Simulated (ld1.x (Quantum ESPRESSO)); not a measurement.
## Pseudopotential generation for Sc

Scandium (Sc, Z = 21), core [Ar], reference valence 3d1 4s2 4p0, valence charge 3. Level asked for: PAW potential, PW91, fully relativistic, made with ld1.x (Quantum ESPRESSO) 7.5.

## Input
```
 &input
   title='Sc', zed=21., rel=2, dft='PW91', iswitch=3,
   config='[Ar] 3d1 4s2 4p0', rel_dist='average',
   nld=5, rlderiv=4.00, eminld=-2.0, emaxld=5.0, deld=0.02
 /
 &inputp
   pseudotype=3, lpaw=.true., tm=.true., lloc=-1, rcloc=1.05,
   nlcc=.false.,
   which_augfun='BESSEL', rmatch_augfun=1.10,
   file_pseudopw='Sc.UPF', file_wfcaegen='ae.wfc', file_wfcncgen='nc.wfc', file_beta='beta', file_chi='chi', file_wfcusgen='us.wfc'
 /
6
4S  1  0   2.00   0.00  2.30  3.05  0.0
4S  1  0   0.00   0.45  2.30  3.05  0.0
4P  2  1   0.00   0.00  3.10  3.70  0.0
4P  2  1   0.00   0.70  3.10  3.70  0.0
3D  3  2   1.00   0.00  1.20  1.40  0.0
3D  3  2   0.00   1.20  1.20  1.40  0.0
 &test
   configts(1)='3d1 4s2 4p0'
 /
```

Hardware: 1 CPU thread, shared host.

Command:
```bash
ld1.x < Sc.in > Sc.out
```

## Log
```
     Program LD1 v.7.5
     --------------------------- All-electron run ----------------------------

     Sc
     dirac relativistic calculation

     atomic number is 21.00
     dft =PW91   lsd =0 sic =0 latt =0  beta=0.20 tr2=1.0E-14
     Exchange-correlation= PW91
                           (   1   4   2   2   0   0   0)
     mesh =1173 r(mesh) = 100.03074 a.u. xmin = -7.00 dx = 0.01250
     1 Ry =  13.60569312 eV, c = 137.03599908

     n l j   nl                  e(Ry)          e(Ha)          e(eV)
     Spin orbit split results
     1 0 0.5 1S 1( 2.00)      -323.2392      -161.6196     -4397.8935
     2 0 0.5 2S 1( 2.00)       -34.8655       -17.4327      -474.3687
     2 1 0.5 2P 1( 2.00)       -28.7781       -14.3891      -391.5461
     2 1 1.5 2P 1( 4.00)       -28.4366       -14.2183      -386.8993
     3 0 0.5 3S 1( 2.00)        -4.0457        -2.0229       -55.0449
     3 1 0.5 3P 1( 2.00)        -2.4994        -1.2497       -34.0058
     3 1 1.5 3P 1( 4.00)        -2.4618        -1.2309       -33.4938
     3 2 1.5 3D 1( 0.40)        -0.2433        -0.1217        -3.3104
     3 2 2.5 3D 1( 0.60)        -0.2411        -0.1205        -3.2800
     4 0 0.5 4S 1( 2.00)        -0.3100        -0.1550        -4.2183
     4 1 0.5 4P 1( 0.00)        -0.1114        -0.0557        -1.5150
     4 1 1.5 4P 1( 0.00)        -0.1097        -0.0549        -1.4927
     Averaged results
     1 0     1S 1( 2.00)      -323.2392      -161.6196     -4397.8935
     2 0     2S 1( 2.00)       -34.8655       -17.4327      -474.3687
     2 1     2P 1( 6.00)       -28.5504       -14.2752      -388.4483
     3 0     3S 1( 2.00)        -4.0457        -2.0229       -55.0449
     3 1     3P 1( 6.00)        -2.4743        -1.2371       -33.6645
     3 2     3D 1( 1.00)        -0.2420        -0.1210        -3.2922
     4 0     4S 1( 2.00)        -0.3100        -0.1550        -4.2183
     4 1     4P 1( 0.00)        -0.1103        -0.0551        -1.5001

     final scf error:  5.7E-15 reached in  32 iterations

     Etot =   -1528.612158 Ry,    -764.306079 Ha,  -20797.827921 eV

     Ekin =    1542.006210 Ry,     771.003105 Ha,   20980.063292 eV
     Encl =   -3632.676109 Ry,   -1816.338055 Ha,  -49425.076358 eV
     Eh   =     640.339511 Ry,     320.169756 Ha,    8712.262881 eV
     Exc  =     -78.281770 Ry,     -39.140885 Ha,   -1065.077736 eV

     normalization and overlap integrals

     s(1S/1S) =  1.000000  <r> =   0.0730  <r2> =    0.0072  r(max) =   0.0476
     s(2S/2S) =  1.000000  <r> =   0.3434  <r2> =    0.1396  r(max) =   0.2845
     s(2P/2P) =  1.000000  <r> =   0.3059  <r2> =    0.1157  r(max) =   0.2300
     s(2P/2P) =  1.000000  <r> =   0.3085  <r2> =    0.1176  r(max) =   0.2329
     s(3S/3S) =  1.000000  <r> =   1.0747  <r2> =    1.3330  r(max) =   0.9213
     s(3P/3P) =  1.000000  <r> =   1.1629  <r2> =    1.5954  r(max) =   0.9685
     s(3P/3P) =  1.000000  <r> =   1.1709  <r2> =    1.6176  r(max) =   0.9685
     s(3D/3D) =  1.000000  <r> =   1.8598  <r2> =    4.7692  r(max) =   1.0974
     s(3D/3D) =  1.000000  <r> =   1.8666  <r2> =    4.8064  r(max) =   1.0974
     s(4S/4S) =  1.000000  <r> =   3.7148  <r2> =   15.8988  r(max) =   3.0971
     s(4P/4P) =  1.000000  <r> =   5.0774  <r2> =   30.2312  r(max) =   4.0268
     s(4P/4P) =  1.000000  <r> =   5.1098  <r2> =   30.6121  r(max) =   4.0268

     ------------------------ End of All-electron run ------------------------

     --------------------- Generating PAW atomic setup --------------------

      Generating local potential from pseudized AE potential:
      Matching radius rcloc =   1.0500

      Local pseudo, rcloc= 1.057 Estimated cut-off energy=    21.82 Ry

      Computing core charge for PAW:

       r > 2.00 : true rho core
       r < 2.00 : rho core = a sin(br)/r    a=   1.40  b=   1.36

      Integrated core pseudo-charge :   2.60

     Fully relativistic calculation: |psi|^2

     Wfc 4S LC norm =  0.99998021 SC norm =  0.00001877 missing  0.00000101
     Speed at rcutus      0.370 a.u.,  v/c =  0.002702,  (v/c)^2 =  0.00000730

     Wfc 4P LC norm =  0.99998923 SC norm =  0.00001069 missing  0.00000007
     Speed at rcutus      0.298 a.u.,  v/c =  0.002171,  (v/c)^2 =  0.00000472

     Wfc 4P LC norm =  0.99998936 SC norm =  0.00000874 missing  0.00000191
     Speed at rcutus      0.297 a.u.,  v/c =  0.002165,  (v/c)^2 =  0.00000469

     Wfc 3D LC norm =  0.99992281 SC norm =  0.00007718 missing  0.00000001
     Speed at rcutus      1.295 a.u.,  v/c =  0.009447,  (v/c)^2 =  0.00008924

     Wfc 3D LC norm =  0.99992321 SC norm =  0.00007635 missing  0.00000044
     Speed at rcutus      1.294 a.u.,  v/c =  0.009440,  (v/c)^2 =  0.00008911
      Wfc-us  4S rcutus= 3.021  Estimated cut-off energy=    13.47 Ry
      Wfc-us  4S rcutus= 3.021  Estimated cut-off energy=     6.19 Ry
      Wfc-us  4P rcutus= 3.689  Estimated cut-off energy=     5.41 Ry
      Wfc-us  4P rcutus= 3.689  Estimated cut-off energy=     5.41 Ry
      Wfc-us  4P rcutus= 3.689  Estimated cut-off energy=     7.40 Ry
      Wfc-us  4P rcutus= 3.689  Estimated cut-off energy=     7.36 Ry
      Wfc-us  3D rcutus= 1.392  Estimated cut-off energy=    58.01 Ry
      Wfc-us  3D rcutus= 1.392  Estimated cut-off energy=    58.01 Ry
      Wfc-us  3D rcutus= 1.392  Estimated cut-off energy=    64.14 Ry
      Wfc-us  3D rcutus= 1.392  Estimated cut-off energy=    64.09 Ry

     Required augmentation: BESSEL   radius:    1.100000
     Suggested rho cutoff for augmentation:  80.40 Ry

 %%%%%%%%%%%%%%%%%%%%%%%%%%%%%%%%%%%%%%%%%%%%%%%%%%%%%%%%%%%%%%%%%%%%%%%%%%%%%%
     Error in routine new_paw_hamiltonian (1):
     negative rho
 %%%%%%%%%%%%%%%%%%%%%%%%%%%%%%%%%%%%%%%%%%%%%%%%%%%%%%%%%%%%%%%%%%%%%%%%%%%%%%

     stopping ...
```

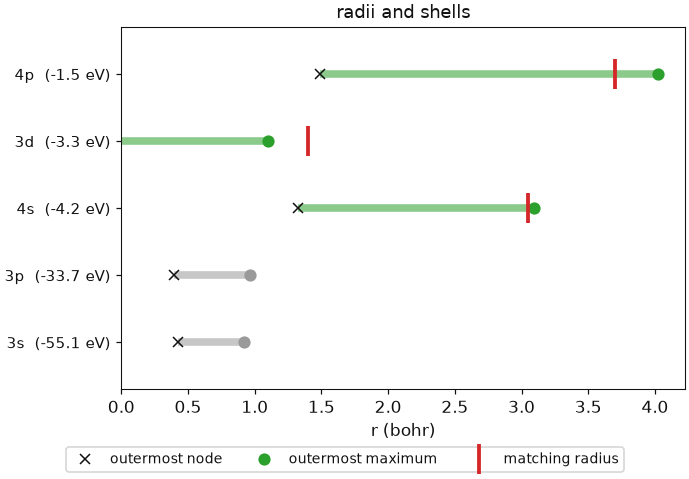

Fig. 1: Outer shells of the all-electron reference atom: each bar runs from the outermost node (or the nucleus) to the outermost maximum of u(r); the tick is the radius chosen for the pseudo-wave. Shells without a tick have no pseudo-wave of their own. Levels, nodes and maxima are from ld1.x, scalar-relativistic.

- Radii against the shells: 4s: 3.05 bohr, between node and maximum; 3d: 1.40 bohr, outside the maximum; 4p: 3.70 bohr, between node and maximum.

## What the run reported

| quantity | value |
| --- | --- |
| outcome | ended with an error |

## What went wrong

The generator stopped with the message “new_paw_hamiltonian: negative rho”. In words: the spherical valence density built from the smooth waves and the augmentation charge turned negative at some radius.

Run time: the run behind this lasted 0.21 s of wall time on one thread (processor not recorded).
